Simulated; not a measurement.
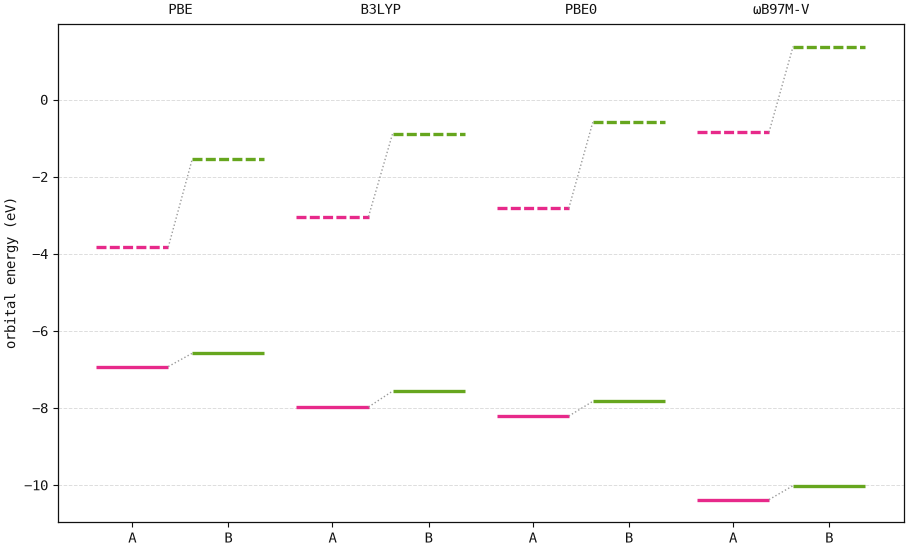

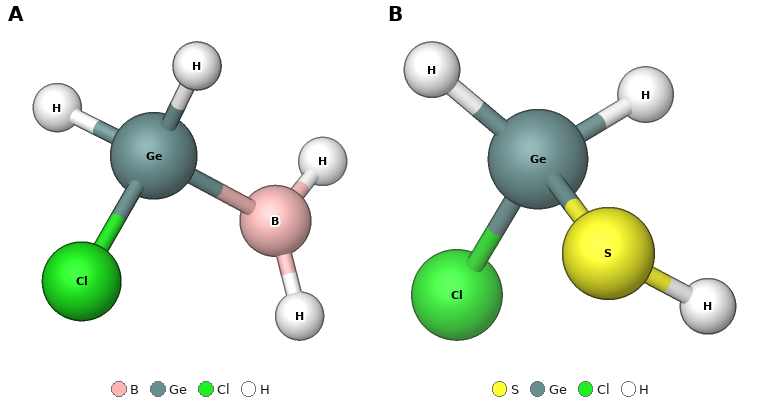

One change: A, BGeH₄Cl (SMILES [BH2][GeH2][Cl]), becomes B, GeH₃SCl (SMILES [SH][GeH2][Cl]). BH₂ on Ge is replaced by SH. HOMO (solid) and LUMO (dashed) computed in def2-TZVPP at PBE0-D4/def2-TZVP geometries, both minima by their frequencies, gas phase. Empty levels above zero depend strongly on the basis.

**What does the change do to HOMO and LUMO?**

PBE: the HOMO rises by 0.35 eV, the LUMO rises by 2.29 eV, and the separation goes from 3.10 to 5.04 eV. B3LYP: the HOMO rises by 0.41 eV, the LUMO rises by 2.15 eV, and the separation goes from 4.94 to 6.68 eV. PBE0: the HOMO rises by 0.38 eV, the LUMO rises by 2.23 eV, and the separation goes from 5.39 to 7.24 eV. ωB97M-V: the HOMO rises by 0.36 eV, the LUMO rises by 2.22 eV, and the separation goes from 9.53 to 11.39 eV.

**Do the functionals agree on the effect?**

They agree on the direction for both levels; the HOMO shift lies between 0.35 and 0.41 eV and the LUMO shift between 2.15 and 2.29 eV, while the separations themselves differ by up to 6.4 eV between functionals.
